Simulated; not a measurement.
# Geometry relaxation of CH7AlN2OSi (part 3 of 3)

Continued. System: CH7AlN2OSi, SMILES C=N[SiH](N)[O][AlH2]. Method: RKS PBE-D4/def2-SVP. The run did not end well. It belongs to a series of runs on one base structure; here: end point B relaxed.

Geometry of the input (Å):
```
C  1.2073  -1.1217  -1.3326
N  1.2742  -0.3515  -0.2947
Si -0.1254  -0.0538  0.7930
N  -0.5423  -1.5961  1.5252
O  -1.4075  0.6253  -0.0802
Al -0.9251  2.3785  -0.4568
H  0.2392  -1.5402  -1.6019
H  2.0551  -1.2142  -1.9960
H  0.3423  0.8535  1.9391
H  -0.2387  -1.6764  2.4783
H  -1.5937  -1.7063  1.4732
H  -0.1105  2.6868  -1.7866
H  -1.3086  3.5639  0.5571
```

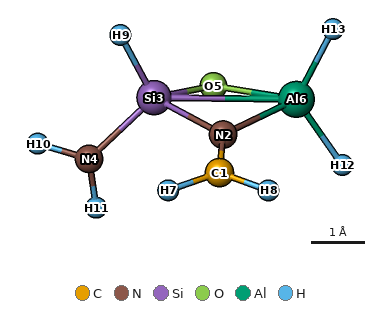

**Figure 1.** The geometry at step 32 of the log (ball-and-stick view, seen at a tilt; atoms are numbered from 1 in the order of the input).

Trajectory as extended XYZ, continued
```
13
Properties=species:S:1:pos:R:3:forces:R:3 step=23 energy=-20631.29108
C     1.2824   -1.0204   -1.1638    0.0634  -0.0352  -0.0159
N     1.0673    0.0218   -0.4601    0.0173  -0.0575  -0.0413
Si    0.0926   -0.0242    1.0339   -0.1055   0.0349  -0.0379
N    -0.7336   -1.5389    1.2269    0.1045   0.0599   0.0453
O    -0.8930    1.2979    0.8111   -0.0749  -0.0003   0.1115
Al   -1.0079    2.5122   -0.4202    0.0481   0.0631  -0.0953
H     0.9201   -2.0477   -0.8868    0.0375   0.0830  -0.0085
H     1.8679   -0.9560   -2.1142   -0.0727   0.0157   0.0444
H     0.9802    0.1372    2.2285    0.0128  -0.0009  -0.0089
H    -0.8814   -1.8919    2.1751    0.0002  -0.0197  -0.0049
H    -1.5379   -1.7579    0.6363   -0.0677  -0.0149  -0.0420
H    -1.4856    2.0741   -1.8918    0.0348   0.0619   0.1324
H    -0.8048    4.0417    0.0423    0.0023  -0.1900  -0.0790
13
Properties=species:S:1:pos:R:3:forces:R:3 step=24 energy=-20631.32692
C     1.2653   -0.9648   -1.1597    0.0218   0.0853  -0.0403
N     0.9973    0.0717   -0.4615   -0.0210  -0.1306  -0.0628
Si    0.0497   -0.0197    1.0549   -0.1217   0.0246   0.0346
N    -0.7261   -1.5635    1.2348    0.2205   0.1916  -0.0903
O    -0.9632    1.2828    0.8455   -0.0414   0.0149   0.0556
Al   -0.9420    2.4618   -0.4399   -0.0103  -0.0568  -0.0349
H     0.9738   -2.0106   -0.8663    0.0581   0.1382   0.0126
H     1.8153   -0.8675   -2.1281   -0.0700  -0.0121   0.0660
H     0.9510    0.1480    2.2383    0.0220   0.0011  -0.0114
H    -0.8752   -1.9329    2.1721    0.0043  -0.0609   0.1739
H    -1.5237   -1.7830    0.6406   -0.1871  -0.0659  -0.1347
H    -1.5201    2.0390   -1.8753    0.0585   0.0190   0.0723
H    -0.6358    3.9865   -0.0384    0.0661  -0.1486  -0.0406
13
Properties=species:S:1:pos:R:3:forces:R:3 step=25 energy=-20631.37765
C     1.2324   -0.9049   -1.1648    0.2114   0.0716   0.1099
N     0.9283    0.1211   -0.4632   -0.1295  -0.1376  -0.1372
Si    0.0110   -0.0120    1.0750   -0.1527   0.0199   0.0560
N    -0.7228   -1.5787    1.2372    0.1893   0.1940  -0.1014
O    -1.0275    1.2716    0.8817   -0.0564   0.0192   0.0098
Al   -0.9154    2.4052   -0.4522    0.2209  -0.0655   0.0242
H     1.0304   -1.9646   -0.8387   -0.0078   0.2289  -0.0555
H     1.7668   -0.7878   -2.1400   -0.1489  -0.0050   0.0518
H     0.9330    0.1599    2.2424    0.0089  -0.0060  -0.0104
H    -0.8624   -1.9635    2.1706    0.0097  -0.0533   0.1430
H    -1.5199   -1.8040    0.6415   -0.1363  -0.0557  -0.0873
H    -1.5228    1.9931   -1.8740   -0.0118   0.0044   0.0475
H    -0.4648    3.9126   -0.0984    0.0033  -0.2150  -0.0504
13
Properties=species:S:1:pos:R:3:forces:R:3 step=26 energy=-20631.46805
C     1.2332   -0.8364   -1.1477   -0.1616   0.1540  -0.1782
N     0.8587    0.1741   -0.4536   -0.0413  -0.1354  -0.1760
Si   -0.0326   -0.0071    1.1019   -0.2906   0.0819   0.1636
N    -0.7215   -1.5967    1.2413    0.2137   0.2342  -0.1257
O    -1.0864    1.2601    0.8968    0.0668  -0.0222   0.0033
Al   -0.8096    2.3257   -0.4905    0.0075  -0.1983   0.0372
H     1.0768   -1.9042   -0.8204    0.1314   0.3034   0.0186
H     1.6929   -0.6931   -2.1589   -0.0577  -0.0251   0.1961
H     0.9033    0.1718    2.2572    0.0066  -0.0271  -0.0021
H    -0.8549   -1.9962    2.1696    0.0225  -0.0572   0.1408
H    -1.5138   -1.8306    0.6415   -0.1338  -0.0476  -0.0775
H    -1.5786    1.9557   -1.8563    0.1409   0.0184   0.0821
H    -0.3012    3.8248   -0.1638    0.0956  -0.2790  -0.0821
13
Properties=species:S:1:pos:R:3:forces:R:3 step=27 energy=-20631.59815
C     1.1712   -0.7647   -1.1636    0.3367   0.1447   0.0887
N     0.7649    0.2301   -0.4599   -0.1340  -0.1729  -0.2922
Si   -0.0713    0.0034    1.1305   -0.4201   0.0534   0.1815
N    -0.7183   -1.6049    1.2430    0.1414   0.1687  -0.0651
O    -1.1421    1.2545    0.9398    0.0860   0.0343  -0.0907
Al   -0.7604    2.2406   -0.5055    0.1829  -0.3181   0.0298
H     1.1297   -1.8335   -0.7936   -0.0383   0.4481  -0.1047
H     1.6514   -0.6083   -2.1656   -0.3027  -0.0081   0.1824
H     0.8904    0.1748    2.2664    0.0139  -0.0300  -0.0307
H    -0.8285   -2.0251    2.1679    0.0344  -0.0323   0.0422
H    -1.5187   -1.8421    0.6509   -0.0497  -0.0175  -0.0077
H    -1.5481    1.9127   -1.8727    0.0804  -0.0097   0.1176
H    -0.1538    3.7104   -0.2206    0.0690  -0.2605  -0.0511
13
Properties=species:S:1:pos:R:3:forces:R:3 step=28 energy=-20631.78230
C     1.1613   -0.6717   -1.1504   -0.1808   0.0434  -0.1326
N     0.6666    0.2966   -0.4590    0.1838  -0.3519  -0.3462
Si   -0.1238    0.0172    1.1633   -0.4995   0.0801   0.3517
N    -0.7184   -1.6102    1.2437    0.0191   0.0444  -0.0041
O    -1.1990    1.2567    0.9684    0.2370  -0.0385  -0.1911
Al   -0.6490    2.1141   -0.5430   -0.0639  -0.2576   0.0702
H     1.1654   -1.7431   -0.7688    0.1096   0.6840  -0.0875
H     1.5600   -0.5147   -2.1908   -0.1982   0.0339   0.3903
H     0.8750    0.1768    2.2708   -0.0052  -0.0357  -0.0456
H    -0.7993   -2.0533    2.1656    0.0556   0.0225  -0.1179
H    -1.5292   -1.8532    0.6621    0.0501   0.0170   0.0830
H    -1.5206    1.8634   -1.8788    0.1107  -0.0598   0.0841
H    -0.0225    3.5692   -0.2661    0.1817  -0.1819  -0.0543
13
Properties=species:S:1:pos:R:3:forces:R:3 step=29 energy=-20631.88805
C     1.1203   -0.5999   -1.1582    0.0674  -0.0249   0.0801
N     0.5954    0.3412   -0.4530    0.3376  -0.6769  -0.3276
Si   -0.1727    0.0274    1.1939   -0.2677   0.1002   0.2456
N    -0.7228   -1.6125    1.2445   -0.0634  -0.0065   0.0514
O    -1.2383    1.2645    0.9829    0.1562  -0.0508  -0.1111
Al   -0.6040    2.0345   -0.5606   -0.1711   0.1041   0.0367
H     1.2167   -1.6551   -0.7478   -0.0057   0.6491  -0.2067
H     1.4961   -0.4268   -2.2030   -0.2433   0.0175   0.3495
H     0.8608    0.1734    2.2719   -0.0489  -0.0183  -0.0200
H    -0.7721   -2.0782    2.1583    0.0556   0.0280  -0.1442
H    -1.5428   -1.8591    0.6772    0.0536   0.0057   0.0796
H    -1.4899    1.7921   -1.8822    0.0199  -0.0074   0.0218
H     0.1195    3.4465   -0.3069    0.1098  -0.1198  -0.0551
13
Properties=species:S:1:pos:R:3:forces:R:3 step=30 energy=-20631.92897
C     1.1239   -0.5882   -1.1468    0.2292  -0.3685  -0.1711
N     0.5769    0.3016   -0.4213   -0.2671   0.5367   0.0226
Si   -0.2182    0.0433    1.2276    0.1906   0.0569  -0.0522
N    -0.7136   -1.6037    1.2314   -0.2345  -0.2265   0.2163
O    -1.2701    1.2736    0.9542   -0.0045  -0.0750   0.1362
Al   -0.6087    2.0100   -0.5821    0.0730   0.0595  -0.0791
H     1.3229   -1.6127   -0.7295    0.0069   0.2483  -0.2535
H     1.3933   -0.3731   -2.2108   -0.0107  -0.1288   0.2242
H     0.7895    0.1880    2.3260   -0.0436   0.0410   0.0266
H    -0.7066   -2.1119    2.1213   -0.0086   0.0026  -0.0613
H    -1.5427   -1.8582    0.6846    0.0170  -0.0456   0.0119
H    -1.5554    1.8435   -1.8712    0.0483  -0.0314   0.0019
H     0.2751    3.3357   -0.3663    0.0040  -0.0690  -0.0226
13
Properties=species:S:1:pos:R:3:forces:R:3 step=31 energy=-20631.94935
C     1.1402   -0.5423   -1.1698   -0.0223  -0.1377  -0.0629
N     0.5611    0.3266   -0.4346   -0.0045  -0.1087   0.0155
Si   -0.2236    0.0267    1.2231    0.0441  -0.0727   0.0312
N    -0.7493   -1.6212    1.2695   -0.0861   0.0954   0.0217
O    -1.2732    1.2629    0.9698   -0.0083   0.0616  -0.0783
Al   -0.6109    2.0042   -0.5799    0.0333  -0.0130   0.0033
H     1.3589   -1.5695   -0.7820    0.0330   0.1808  -0.1184
H     1.4007   -0.3159   -2.2307    0.0195  -0.0392   0.1609
H     0.7800    0.1784    2.3243    0.0084   0.0027  -0.0088
H    -0.7284   -2.1183    2.1644    0.0279   0.0197  -0.0340
H    -1.5869   -1.8810    0.7383    0.0249  -0.0222   0.0096
H    -1.5287    1.8016   -1.8877    0.0053   0.0399   0.0564
H     0.3265    3.2955   -0.3878   -0.0753  -0.0066   0.0037
13
Properties=species:S:1:pos:R:3:forces:R:3 step=32 energy=-20631.90558 accepted=F
C     1.1838   -0.5277   -1.2074   -0.1062  -0.0333  -0.0653
N     0.4712    0.2347   -0.4744    0.5288   0.1765  -0.1592
Si   -0.2360    0.0039    1.2147   -0.6592  -0.1434  -0.2702
N    -0.8725   -1.5808    1.3863   -0.2205  -0.4070  -0.2776
O    -1.2876    1.2276    0.9200   -0.0125   0.3296   0.2254
Al   -0.6050    1.9842   -0.6024   -0.1789  -0.1327   0.1076
H     1.4919   -1.5444   -0.8779    0.0720   0.0095   0.0333
H     1.4918   -0.1990   -2.2224    0.0009  -0.0869  -0.0355
H     0.8229    0.1789    2.2531    0.0368  -0.0260   0.0424
H    -0.7616   -2.0825    2.2650    0.0378  -0.1152   0.1184
H    -1.6342   -1.9884    0.8127    0.4235   0.4361   0.3376
H    -1.5754    1.9109   -1.8791    0.0339  -0.0058  -0.0351
H     0.3771    3.2305   -0.3714    0.0435  -0.0014  -0.0219
13
Properties=species:S:1:pos:R:3:forces:R:3 step=33 energy=-20631.95629
C     1.1475   -0.5506   -1.1914    0.2791   0.0955   0.0903
N     0.5455    0.2983   -0.4503   -0.0565  -0.1041  -0.0853
Si   -0.2290    0.0163    1.2142   -0.0796  -0.0797   0.0707
N    -0.7959   -1.6133    1.3007   -0.0157   0.0618  -0.0057
O    -1.2665    1.2653    0.9674    0.0330   0.0099  -0.0560
Al   -0.6094    1.9984   -0.5833   -0.0379  -0.0112   0.0033
H     1.4383   -1.5585   -0.8099   -0.1144   0.0542  -0.0720
H     1.4452   -0.2931   -2.2329   -0.0906  -0.0490   0.0494
H     0.7917    0.1656    2.2995    0.0231  -0.0128  -0.0110
H    -0.7370   -2.1150    2.1904    0.0186   0.0182  -0.0285
H    -1.6319   -1.8943    0.7791    0.0276   0.0197   0.0220
H    -1.5482    1.8358   -1.8786    0.0060  -0.0028   0.0212
H     0.3161    3.2930   -0.3879    0.0074   0.0003   0.0015
13
Properties=species:S:1:pos:R:3:forces:R:3 step=34 energy=-20631.95747
C     1.2044   -0.5188   -1.1953   -0.0656  -0.0783   0.1431
N     0.5420    0.2879   -0.4608   -0.1257  -0.0495   0.0703
Si   -0.2493    0.0003    1.2222    0.3273   0.1330  -0.2742
N    -0.8627   -1.6001    1.3274   -0.0472  -0.0681   0.0164
O    -1.2479    1.2748    0.9731   -0.1042  -0.0026   0.0973
Al   -0.6156    1.9853   -0.5905    0.0746  -0.0164   0.0090
H     1.4960   -1.5321   -0.8352    0.0085   0.0258  -0.0060
H     1.4958   -0.2521   -2.2315    0.0301   0.0578  -0.0470
H     0.8369    0.1177    2.2511   -0.0940  -0.0168   0.0329
H    -0.7496   -2.1248    2.1972    0.0094  -0.0140  -0.0216
H    -1.7148   -1.8749    0.8316    0.0042   0.0222   0.0228
H    -1.5829    1.8029   -1.8584   -0.0070   0.0115  -0.0181
H     0.3140    3.2817   -0.4137   -0.0106  -0.0046  -0.0249
13
Properties=species:S:1:pos:R:3:forces:R:3 step=35 energy=-20631.96217
C     1.2064   -0.5216   -1.1879   -0.0056   0.0069  -0.0359
N     0.5309    0.2798   -0.4606    0.0288   0.0195  -0.0383
Si   -0.2432   -0.0005    1.2043   -0.0964   0.0752   0.0765
N    -0.8638   -1.6024    1.3180   -0.0281   0.0729  -0.0486
O    -1.2563    1.2747    0.9724    0.0712  -0.1161   0.0055
Al   -0.6191    1.9843   -0.5937    0.0028  -0.0133   0.0338
H     1.4881   -1.5415   -0.8413    0.0152   0.0249   0.0317
H     1.5247   -0.2296   -2.2115   -0.0098  -0.0238  -0.0069
H     0.8089    0.1150    2.2655    0.0301   0.0001  -0.0300
H    -0.6863   -2.1507    2.1613   -0.0352  -0.0150   0.0074
H    -1.7599   -1.8418    0.8857    0.0220  -0.0406   0.0189
H    -1.5896    1.8122   -1.8615    0.0028  -0.0026  -0.0109
H     0.3253    3.2700   -0.4337    0.0022   0.0119  -0.0033
13
Properties=species:S:1:pos:R:3:forces:R:3 step=36 energy=-20631.96483
C     1.2117   -0.5204   -1.1845    0.0032  -0.0098  -0.0044
N     0.5312    0.2829   -0.4641   -0.0075   0.0103  -0.0312
Si   -0.2372    0.0002    1.2075   -0.0044   0.0192   0.0363
N    -0.8761   -1.5934    1.3152    0.0202   0.0059  -0.0004
O    -1.2447    1.2756    0.9843    0.0142   0.0149  -0.0199
Al   -0.6217    1.9838   -0.5900   -0.0175  -0.0437   0.0411
H     1.5186   -1.5244   -0.8142   -0.0020   0.0023  -0.0038
H     1.5112   -0.2500   -2.2196    0.0096   0.0054   0.0041
H     0.8351    0.1037    2.2500   -0.0118  -0.0143  -0.0006
H    -0.7159   -2.1480    2.1580   -0.0089  -0.0073  -0.0034
H    -1.7592   -1.8392    0.8614    0.0003  -0.0003   0.0064
H    -1.6013    1.8014   -1.8482   -0.0082   0.0059  -0.0196
H     0.3146    3.2757   -0.4388    0.0127   0.0114  -0.0046
13
Properties=species:S:1:pos:R:3:forces:R:3 step=37 energy=-20631.96525
C     1.2151   -0.5185   -1.1836   -0.0016  -0.0020  -0.0003
N     0.5273    0.2810   -0.4661   -0.0030   0.0063  -0.0029
Si   -0.2360    0.0005    1.2108    0.0075   0.0003  -0.0044
N    -0.8775   -1.5922    1.3143   -0.0069  -0.0028  -0.0045
O    -1.2386    1.2801    0.9911    0.0050   0.0147  -0.0060
Al   -0.6258    1.9809   -0.5894    0.0012  -0.0159   0.0114
H     1.5227   -1.5225   -0.8141    0.0055   0.0027   0.0041
H     1.5216   -0.2444   -2.2155   -0.0011   0.0019  -0.0024
H     0.8383    0.0944    2.2521   -0.0081  -0.0013  -0.0054
H    -0.7221   -2.1501    2.1557   -0.0022  -0.0033   0.0036
H    -1.7614   -1.8335    0.8593    0.0056   0.0003   0.0051
H    -1.6134    1.8000   -1.8435   -0.0022  -0.0001  -0.0003
H     0.3163    3.2721   -0.4540    0.0004  -0.0006   0.0021
13
Properties=species:S:1:pos:R:3:forces:R:3 step=38 energy=-20631.96527
C     1.2168   -0.5181   -1.1841   -0.0079  -0.0027   0.0006
N     0.5274    0.2802   -0.4667   -0.0147   0.0065  -0.0020
Si   -0.2363    0.0001    1.2102    0.0149   0.0150   0.0128
N    -0.8799   -1.5913    1.3147   -0.0025   0.0012  -0.0142
O    -1.2346    1.2841    0.9950    0.0045  -0.0025  -0.0235
Al   -0.6261    1.9802   -0.5891    0.0029  -0.0116   0.0168
H     1.5260   -1.5216   -0.8145    0.0056   0.0056   0.0013
H     1.5221   -0.2434   -2.2164    0.0027   0.0007   0.0018
H     0.8376    0.0932    2.2514   -0.0011  -0.0071  -0.0018
H    -0.7250   -2.1492    2.1560   -0.0007  -0.0069   0.0108
H    -1.7618   -1.8343    0.8573   -0.0032  -0.0013   0.0017
H    -1.6154    1.7965   -1.8411   -0.0044  -0.0002  -0.0022
H     0.3155    3.2716   -0.4558    0.0039   0.0032  -0.0021
13
Properties=species:S:1:pos:R:3:forces:R:3 step=39 energy=-20631.96540
C     1.2214   -0.5159   -1.1844    0.0158   0.0231   0.0261
N     0.5238    0.2779   -0.4696   -0.0130  -0.0100  -0.0078
Si   -0.2359   -0.0013    1.2106    0.0181   0.0076  -0.0024
N    -0.8879   -1.5893    1.3152   -0.0091  -0.0115   0.0014
O    -1.2291    1.2870    0.9990    0.0009  -0.0041  -0.0070
Al   -0.6286    1.9776   -0.5898    0.0040  -0.0021   0.0050
H     1.5424   -1.5142   -0.8111   -0.0061  -0.0040  -0.0022
H     1.5308   -0.2385   -2.2145   -0.0088  -0.0023  -0.0075
H     0.8433    0.0823    2.2474   -0.0039  -0.0011  -0.0036
H    -0.7291   -2.1523    2.1529   -0.0039   0.0069  -0.0073
H    -1.7740   -1.8267    0.8625    0.0057   0.0009   0.0050
H    -1.6281    1.7937   -1.8345    0.0016   0.0002   0.0027
H     0.3173    3.2678   -0.4667   -0.0015  -0.0036  -0.0024
13
Properties=species:S:1:pos:R:3:forces:R:3 step=40 energy=-20631.96532 accepted=F
C     1.2343   -0.5091   -1.1808   -0.0639   0.0092   0.0099
N     0.5189    0.2754   -0.4728    0.0358  -0.0256  -0.0050
Si   -0.2343   -0.0032    1.2118    0.0153  -0.0144  -0.0212
N    -0.8983   -1.5865    1.3145   -0.0212  -0.0261   0.0202
O    -1.2212    1.2905    1.0053   -0.0026   0.0026   0.0166
Al   -0.6328    1.9736   -0.5904    0.0047   0.0118  -0.0189
H     1.5636   -1.5039   -0.8056    0.0127   0.0049   0.0094
H     1.5380   -0.2339   -2.2132    0.0125   0.0106   0.0002
H     0.8516    0.0659    2.2431   -0.0084   0.0094  -0.0070
H    -0.7362   -2.1572    2.1471   -0.0061   0.0265  -0.0301
H    -1.7904   -1.8148    0.8680    0.0225   0.0060   0.0105
H    -1.6473    1.7894   -1.8245    0.0114   0.0004   0.0137
H     0.3206    3.2616   -0.4855   -0.0127  -0.0152   0.0017
```

What the run reported

```csv
quantity,value
outcome,not converged
hardware,"2 threads of AMD EPYC (Zen 3), 24 GiB of memory available, shared host"
wall time,98 s (CPU time 3.1 min)
peak memory,0.21 GiB
```

The run did not converge: “geometry relaxation did not converge after 40 steps: max|allowed force component| = 2.61e-2 eV/Å (threshold 1.5e-2). Raise `relax.max_steps` over both its present limit and 40, loosen `relax.f_tol`, or start from a geometry closer to equilibrium …” Its last values aren't those of a finished run.
